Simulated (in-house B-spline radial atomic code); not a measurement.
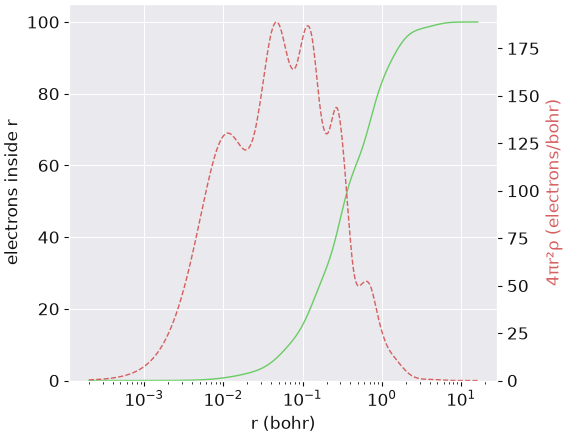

System: the neutral fermium atom, configuration [Rn] 5f12 7s2 (high spin). All numbers are computed, not measured: non-relativistic PBE, spin-polarised, spherical fractional occupations, point nucleus, basis-set limit (an in-house B-spline radial code).

```
Z = 100
electrons = 100.0
configuration = [Rn] 5f12 7s2
hamiltonian = nr
method = pbe,pbe
spin_polarised = True
```

The run was one of a batch (task.json lists them), launched with:
```bash
python run_scf.py task.json out
```

The plot shows the number of electrons inside radius r (solid) and the radial density 4πr²ρ (dashed).

> Describe it and give its main numbers.

The count levels off at 100 electrons. Half of them lie within 0.338 bohr, 90 % within 1.37 bohr and 99 % within 4.43 bohr. The radial density has minima at 0.019, 0.076, 0.20 and 0.51 bohr, where the count stands at 1.9, 11.4, 31.7 and 62.2; these part the shells that the density resolves.

Timing: the run behind this took 0.14 s (wall time) on one thread (processor not recorded).
